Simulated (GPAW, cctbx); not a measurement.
# How the cutoff changes the density of BaPbO₃

BaPbO₃ in the cubic space group Pm3̄m, with a = 4.347 Å. Three structure factors of the conventional cell, by PBE in GPAW, with cutoffs from 250 eV to 750 eV on a 4 × 4 × 4 mesh. The geometry is the one relaxed with PBE.

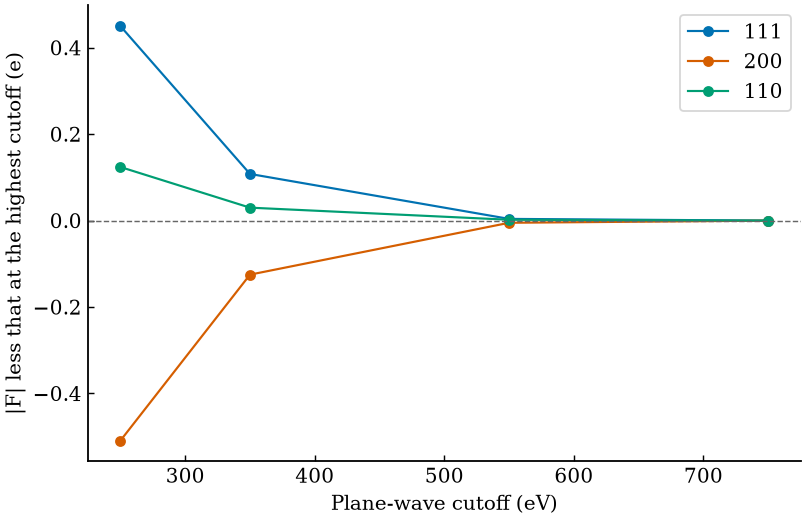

At 250 eV the worst of the three is off by 0.509 e from the last run. From 550 eV on, all three stay within 0.01 e of it. Bonding changes these structure factors by 0.88, 0.65 and 0.47 e, against which the error of the coarsest run isn't small.

Unless a measurement is named, the values are calculated.

Run times and hardware (BaPbO3), on shared hosts:

| program | run | level | atoms | k-mesh | cutoff | hardware | runs | wall time |
| --- | --- | --- | --- | --- | --- | --- | --- | --- |
| GPAW | SCF and density | PBE | 5 | 4×4×4 | 550 eV | 4 MPI ranks of Intel Xeon Platinum 8375C at 2.90GHz (Ice Lake) | 1 | 7.6 s |
| GPAW | SCF and density | PBE | 5 | 4×4×4 | 250 eV | 4 MPI ranks of Intel Xeon Platinum 8375C at 2.90GHz (Ice Lake) | 1 | 5.2 s |
| cctbx | structure factors | – | – | – | – | 1 thread of Intel Xeon Platinum 8375C at 2.90GHz (Ice Lake) | 3 | 0.21 to 0.22 s each |
| GPAW | SCF and density | PBE | 5 | 4×4×4 | 350 eV | 4 MPI ranks of Intel Xeon Platinum 8375C at 2.90GHz (Ice Lake) | 1 | 6.3 s |
| GPAW | SCF and density | PBE | 5 | 4×4×4 | 750 eV | 4 MPI ranks of Intel Xeon Platinum 8375C at 2.90GHz (Ice Lake) | 1 | 9.2 s |

Each time is that of one step. Some steps read the files of earlier runs, which need not all be listed here.
